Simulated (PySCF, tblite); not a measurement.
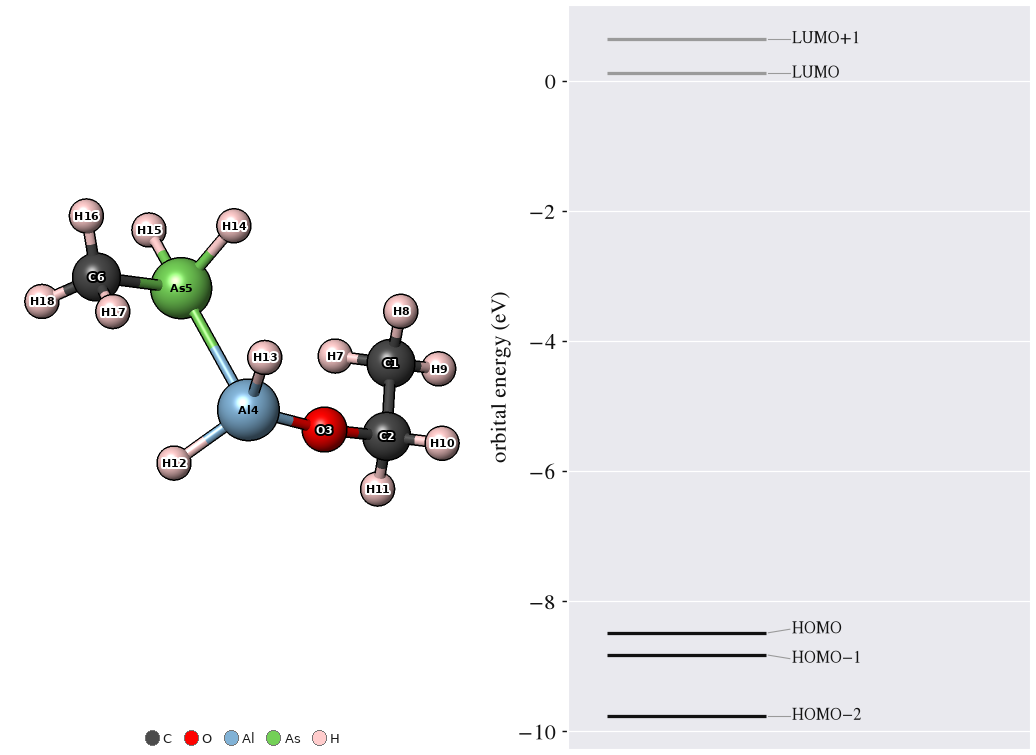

C₃H₁₂AlAsO, singlet. Kohn-Sham orbital energies near the frontier, CAM-B3LYP/def2-SVPD, PySCF, at a GFN2-xTB geometry (a minimum by its frequencies), isolated molecule; empty levels in grey, levels within 0.03 eV side by side.

Where do the frontier orbitals lie?

HOMO at −8.49 eV, LUMO at 0.11 eV, 8.60 eV apart.

List the levels with the atoms that carry most of them (a dash for levels above zero or within 0.03 eV of another, where shares mean little).

| orbital | energy (eV) | Löwdin shares |
| --- | --- | --- |
| LUMO+1 | 0.64 | – |
| LUMO | 0.11 | – |
| HOMO | −8.49 | O3 34 %, Al4 20 %, H12 15 % |
| HOMO−1 | −8.83 | O3 41 %, As5 20 %, C2 8 % |
| HOMO−2 | −9.76 | O3 29 %, Al4 18 %, H12 15 % |

Known limits of this run: the tight-binding geometry is rougher than a DFT one and adds to the error; one conformer of a flexible molecule; empty levels above zero depend strongly on the basis.

Wall-clock times with 18 atoms in the input: TDDFT CAM-B3LYP/def2-SVPD in PySCF, 2.1 min, on one thread of Arm Neoverse N1. The hosts were shared, so the times are rough.
